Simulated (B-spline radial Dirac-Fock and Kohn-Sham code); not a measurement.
Neutral Cm, P2 (6p1/2) edge at 39.0 eV (a computed orbital energy). Level of theory: first Born approximation, a Dirac–Hartree–Slater potential with a Latter tail, continuum alone (no white lines); calculated with a B-spline radial code.

What should this plot look like? The generalised oscillator strength of one subshell against momentum transfer, at the energies in the key.

At 50 eV above the edge the optical limit (small q) is 5.39 keV⁻¹; the strength rises to 20.6 keV⁻¹ at q ≈ 1.5 bohr⁻¹ and has dropped to half near q ≈ 2.6 bohr⁻¹. At 6 eV above the edge the optical limit is 43.1 keV⁻¹.

The computed plot:

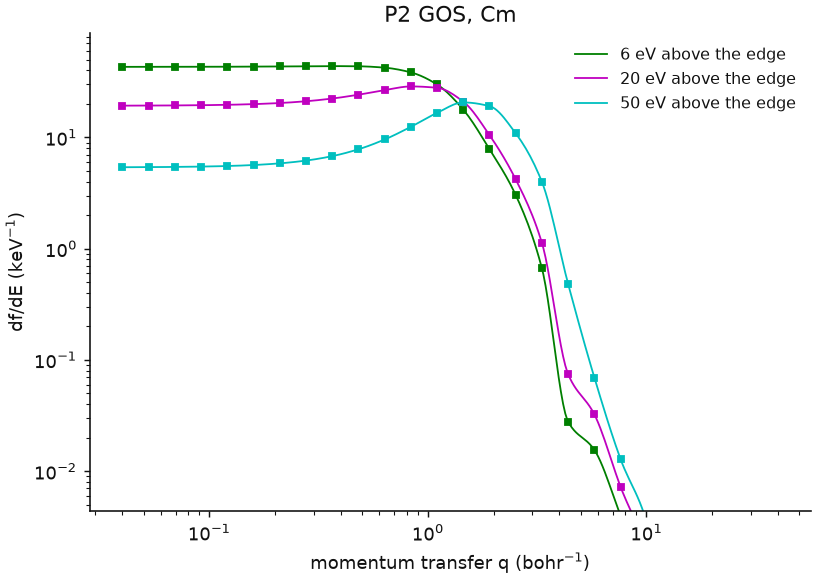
